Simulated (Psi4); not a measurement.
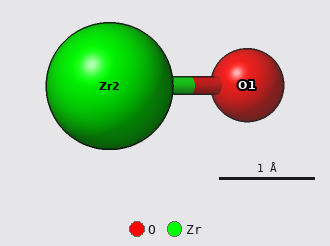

Fig. 1: The structure (ball-and-stick view, seen at a tilt; atoms are numbered from 1 in the order of the input). Sticks mark near contacts. Bond lengths as drawn: O–Zr 1.71 Å.

**Single-point calculation of ZrO**

- system: ZrO
- method: SOS-MP2/cc-pVTZ-DK, RHF (Psi4 1.11)

The run did not end well.

### The input (ozr.inp)
```
memory 1600 MB

molecule geom {
  0 1
  O
  Zr 1 1.7116
  no_reorient
  no_com
}

set {
  basis cc-pVTZ-DK
  reference rhf
  scf_type df
  mp2_type df
}

energy("sos-mp2")
```

Hardware: 1 thread of INTEL XEON PLATINUM @ 2.30GHz (Emerald Rapids), 24 GiB of memory available, shared host.

Command:
```bash
psi4 -i ozr.inp -o ozr.out -n 1
```

### Output
```
Psi4 1.11 release

   => Loading Basis Set <=

    Name: CC-PVTZ-DK
    Role: ORBITAL
    Keyword: BASIS

         ---------------------------------------------------------
                                   SCF
                              RHF Reference
                        1 Threads,   1525 MiB Core
         ---------------------------------------------------------

  ==> Geometry <==

    Molecular point group: c2v
    Full point group: C_inf_v

    Geometry (in Angstrom), charge = 0, multiplicity = 1:

       Center              X                  Y                   Z               Mass
    ------------   -----------------  -----------------  -----------------  -----------------
         O            0.000000000000     0.000000000000    -1.453082567658    15.994914619570
         ZR           0.000000000000     0.000000000000     0.258517432342    89.904697700000

  Running in c2v symmetry.

  Rotational constants: A = ************  B =      0.42376  C =      0.42376 [cm^-1]
  Rotational constants: A = ************  B =  12704.06487  C =  12704.06487 [MHz]
  Nuclear repulsion =   98.934743756952585

  Charge       = 0
  Multiplicity = 1
  Electrons    = 48
  Nalpha       = 24
  Nbeta        = 24

  ==> Algorithm <==

  SCF Algorithm Type is DF.
  DIIS enabled.
  MOM disabled.
  Fractional occupation disabled.
  Guess Type is SAD.
  Energy threshold   = 1.00e-08
  Density threshold  = 1.00e-08
  Integral threshold = 1.00e-12

  ==> Primary Basis <==

  Basis Set: CC-PVTZ-DK
    Blend: CC-PVTZ-DK
    Number of shells: 33
    Number of basis functions: 107
    Number of Cartesian functions: 129
    Spherical Harmonics?: true
    Max angular momentum: 4

   => Loading Basis Set <=

    Name: (CC-PVTZ-DK AUX)
    Role: JKFIT
    Keyword: DF_BASIS_SCF

  ==> Integral Setup <==

  DFHelper Memory: AOs need 0.033 GiB; user supplied 1.118 GiB.
  SCF_SUBTYPE=INCORE selected. In-core MEM_DF algorithm will be used.
  Using in-core AOs.

  ==> MemDFJK: Density-Fitted J/K Matrices <==

    J tasked:                   Yes
    K tasked:                   Yes
    wK tasked:                   No
    Memory [MiB]:              1144
    Algorithm:                 Core
    Schwarz Cutoff:           1E-12
    Mask sparsity (%):       0.0000
    Fitting Condition:        1E-10

   => Auxiliary Basis Set <=

  Basis Set: (CC-PVTZ-DK AUX)
    Blend: DEF2-UNIVERSAL-JKFIT
    Number of shells: 74
    Number of basis functions: 332
    Number of Cartesian functions: 477
    Spherical Harmonics?: true
    Max angular momentum: 6

  Minimum eigenvalue in the overlap matrix is 1.9308973266E-04.
  Reciprocal condition number of the overlap matrix is 4.8023372236E-05.
    Using symmetric orthogonalization.

  ==> Pre-Iterations <==

  SCF Guess: Superposition of Atomic Densities via on-the-fly atomic UHF (no occupation information).

   -------------------------
    Irrep   Nso     Nmo
   -------------------------
     A1        45      45
     A2        12      12
     B1        25      25
     B2        25      25
   -------------------------
    Total     107     107
   -------------------------

  ==> Iterations <==

                           Total Energy        Delta E     RMS |[F,P]|

   @DF-RHF iter SAD: -3659.33397633281720   -3.65933e+03   0.00000e+00
   @DF-RHF iter   1: -3660.05696021533822   -7.22984e-01   1.48483e-02 DIIS/ADIIS
   @DF-RHF iter   2: -3659.40289366424850    6.54067e-01   2.65680e-02 DIIS/ADIIS
   @DF-RHF iter   3: -3660.39475354587785   -9.91860e-01   1.58886e-03 DIIS/ADIIS
   @DF-RHF iter   4: -3660.39900595706285   -4.25241e-03   5.21721e-04 DIIS/ADIIS
   @DF-RHF iter   5: -3660.39998757950025   -9.81622e-04   1.82596e-04 DIIS/ADIIS
   @DF-RHF iter   6: -3660.40026213520014   -2.74556e-04   7.93799e-05 DIIS
   @DF-RHF iter   7: -3660.40035226162217   -9.01264e-05   2.74825e-05 DIIS
   @DF-RHF iter   8: -3660.40036031238878   -8.05077e-06   9.31996e-06 DIIS
   @DF-RHF iter   9: -3660.40036070187443   -3.89486e-07   3.02227e-06 DIIS
   @DF-RHF iter  10: -3660.40036076479782   -6.29234e-08   1.06410e-06 DIIS
   @DF-RHF iter  11: -3660.40036077343075   -8.63292e-09   3.15745e-07 DIIS
   @DF-RHF iter  12: -3660.40036077432933   -8.98581e-10   6.08142e-08 DIIS
   @DF-RHF iter  13: -3660.40036077435798   -2.86491e-11   9.85396e-09 DIIS
  Energy and wave function converged.

  ==> Post-Iterations <==

    Orbital Energies [Eh]
    ---------------------

    Doubly Occupied:

       1A1  -673.336649     2A1   -99.135945     1B2   -97.831165
       1B1   -97.831165     3A1   -97.829865     4A1   -20.541995
       5A1   -16.101847     2B2   -13.453752     2B1   -13.453752
       6A1   -13.444562     7A1    -6.822973     1A2    -6.822973
       3B2    -6.822026     3B1    -6.822026     8A1    -6.816896
       9A1    -2.508934    10A1    -1.679250     4B1    -1.620763
       4B2    -1.620763    11A1    -1.167149    12A1    -0.504648
       5B2    -0.494555     5B1    -0.494555    13A1    -0.244363

    Virtual:

       6B1     0.004930     6B2     0.004930    14A1     0.029391
       2A2     0.030506    15A1     0.030506    16A1     0.076177
       7B1     0.093209     7B2     0.093209    17A1     0.098714
       8B1     0.132733     8B2     0.132733     3A2     0.134520
      18A1     0.134520    19A1     0.155394     9B1     0.169378
       9B2     0.169378    20A1     0.289994    21A1     0.399683
      10B1     0.467831    10B2     0.467831    22A1     0.467998
       4A2     0.468674    23A1     0.468674    11B1     0.479377
      11B2     0.479377    24A1     0.578719     5A2     0.578719
      12B1     0.580058    12B2     0.580058    25A1     0.598290
      13B1     0.729890    13B2     0.729890    26A1     0.734508
      14B1     0.962495    14B2     0.962495    27A1     1.015449
      28A1     1.592315     6A2     1.592315    29A1     1.596082
      15B2     1.652637    15B1     1.652637    16B1     1.692318
      16B2     1.692318     7A2     1.699695    30A1     1.699695
      31A1     1.716597    32A1     1.742801     8A2     1.742801
      17B1     1.746327    17B2     1.746327    18B2     1.755232
      18B1     1.755232    33A1     1.789786    19B1     1.808504
      19B2     1.808504     9A2     1.818051    34A1     1.818051
      35A1     1.899865    20B1     1.930574    20B2     1.930574
      36A1     2.118658    37A1     2.154509    10A2     2.154509
      38A1     2.606783    21B1     2.704224    21B2     2.704224
      39A1     2.857219    22B1     4.352095    22B2     4.352095
      40A1     5.105168    23B2     5.606170    23B1     5.606170
      41A1     5.694648    11A2     5.694648    24B1     5.812394
      24B2     5.812394    42A1     5.968106    12A2     6.861315
      43A1     6.861315    25B1     7.252931    25B2     7.252931
      44A1     7.354462    45A1    10.309972

    Final Occupation by Irrep:
             A1    A2    B1    B2
    DOCC [    13,    1,    5,    5 ]
    NA   [    13,    1,    5,    5 ]
    NB   [    13,    1,    5,    5 ]

  @DF-RHF Final Energy: -3660.40036077435798

   => Energetics <=

    Nuclear Repulsion Energy =             98.9347437569525852
    One-Electron Energy =               -5143.8650710074625749
    Two-Electron Energy =                1384.5299664761521399
    Total Energy =                      -3660.4003607743579778

Computation Completed

Properties will be evaluated at   0.000000,   0.000000,   0.000000 [a0]

Properties computed using the SCF density matrix

 Multipole Moments:

 ------------------------------------------------------------------------------------
     Multipole            Electronic (a.u.)      Nuclear  (a.u.)        Total (a.u.)
 ------------------------------------------------------------------------------------

 L = 1.  Multiply by 2.5417464519 to convert [e a0] to [Debye]
 Dipole X            :          0.0000000            0.0000000            0.0000000
 Dipole Y            :          0.0000000            0.0000000            0.0000000
 Dipole Z            :          3.4782400           -2.4263389            1.0519011
 Magnitude           :                                                    1.0519011

 ------------------------------------------------------------------------------------

	total time  =         44 seconds =       0.73 minutes
 MINTS: Wrapper to libmints.

   Calculation information:
      Number of threads:                 1
      Number of atoms:                   2
      Number of AO shells:              33
      Number of SO shells:              33
      Number of primitives:            379
      Number of atomic orbitals:       129
      Number of basis functions:       107

      Number of irreps:                  4
      Integral cutoff                 1.00e-12
      Number of functions per irrep: [  45   12   25   25 ]

 OEINTS: Overlap, kinetic, potential, dipole, and quadrupole integrals
         stored in file 35.

      Computing two-electron integrals...
```

### Outcome

```csv
quantity,value
outcome,stopped at the time limit
wall time,91 s
peak memory,1.8 GiB
```

Settings chosen away from the usual ones: relativity set to none (from ZORA). The run was cut off by its time limit, so the output is incomplete. The record of the run, not the program, notes: fitting set not made for all-electron atoms past Kr.
